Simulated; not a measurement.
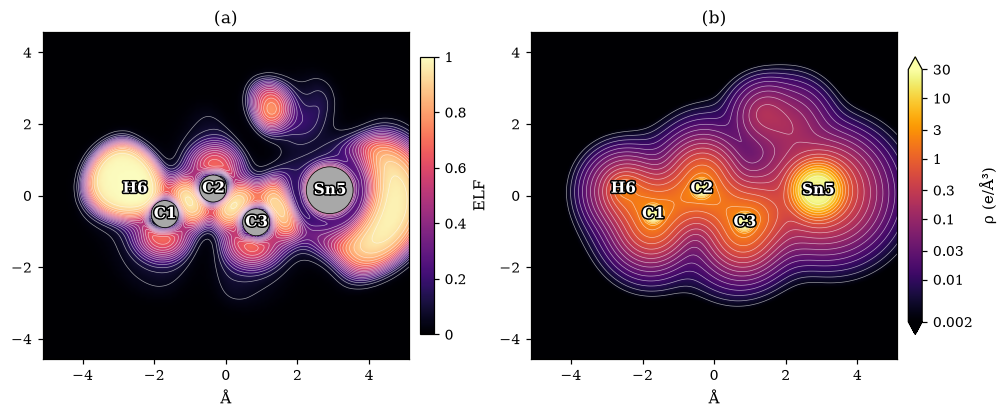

C3H10OSn (SMILES CC[CH2][SnH-][OH2+]). (a) electron localisation function; (b) electron density on the plane of atoms C2, C1 and H6. Grey discs cover the atomic cores in the ELF map.

Geometry: r2SCAN-D4/def2-SVP; core potentials replace the inner electrons of Sn.

Computed with an electronic-structure code, isolated molecule in a Gaussian basis; Kohn-Sham density functional theory, functional PBE0.

```xyz
15

C     1.3001    0.3000    0.7834
C     1.2668   -1.1099    1.3739
C     0.1930   -1.3119    2.4406
O     2.2795   -3.7077    2.9943
Sn   -0.1144   -3.3843    3.2554
H     2.0930    0.4132    0.0251
H     1.4739    1.0536    1.5693
H     0.3382    0.5427    0.3029
H     2.2696   -1.3263    1.7970
H     1.1201   -1.8428    0.5569
H    -0.7994   -1.0584    2.0159
H     0.3444   -0.6063    3.2790
H    -0.0918   -4.0570    1.5923
H     2.7919   -3.0342    3.4662
H     2.4277   -3.5151    2.0549
```

Q: Read the bonding off the picture.

A:
- Atoms in the plane: C, Sn and H.
- C–C (1.53 Å): ρ at the midpoint is about 1.6 e/Å³; the ELF peaks at about 0.95 between the atoms, as expected for a covalent bond.
- C–Sn (2.25 Å): ρ is about 0.58 e/Å³ halfway; the ELF peaks at about 0.90 in the valence shell of C, 0.7 Å from its nucleus, and drops to about 0.20 between the two atoms.
- C–H (1.10 Å): the density is about 1.9 e/Å³ at the midpoint; the ELF climbs to about 1 towards the hydrogen, as it does in any bond to H: an ordinary covalent bond to hydrogen.

The run behind this (15 atoms in its input) took 8.4 s on 2 threads of Intel Xeon at 2.7 GHz. Command: `dft run input.yaml --threads 2 --pin off --max-ram 4350MiB --events-out events.jsonl --progress --plain --runs-dir runs`. The host was shared, so the time is rough. The program was a development build.
